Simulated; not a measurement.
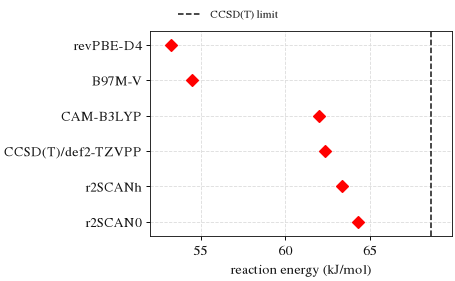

Electronic reaction energy of CH₅ClSeSn (C[Se][SnH2][Cl]) + SiH₄Se ([SiH3][SeH]) → CH₆Se₂Si (C[Se][Se][SiH3]) + SnH₃Cl ([Cl][SnH3]) (SMILES in brackets) at several levels (functionals in def2-TZVPP unless a basis is named), isolated molecules at PBE0-D4 triple-zeta geometries, minima by their frequencies, no zero-point or thermal terms. The line is frozen-core CCSD(T) at the basis limit (MP2 extrapolated from triple and quadruple zeta, plus CCSD(T) less MP2 in a smaller set). No dispersion term is added to CAM-B3LYP, r2SCANh and r2SCAN0. The distance of CCSD(T)/def2-TZVPP to the limit includes basis error. Core potentials past Kr. The limit lies 6.3 kJ/mol from CCSD(T)/def2-TZVPP, so the line itself is uncertain by a part of that.

Q: Which level comes closest to the line (CCSD(T) limit), and which misses most?

A: Closest r2SCAN0 (64.3 kJ/mol), against 68.6 kJ/mol; farthest revPBE-D4 (53.3 kJ/mol).

Q: Give the values.

A:
| level | kJ/mol | less CCSD(T) limit |
| --- | --- | --- |
| revPBE-D4 | 53.3 | −15.4 |
| B97M-V | 54.5 | −14.2 |
| CAM-B3LYP | 62.0 | −6.6 |
| CCSD(T)/def2-TZVPP | 62.4 | −6.3 |
| r2SCANh | 63.3 | −5.3 |
| r2SCAN0 | 64.3 | −4.3 |
| CCSD(T) limit | 68.6 | 0.0 |

Caveats: no scalar relativity up to krypton; outer-core shells are correlated without core-valence functions, which makes the correlated values less sure; spin-orbit coupling is left out, and with Sn it can shift these values; one conformer of each flexible molecule.
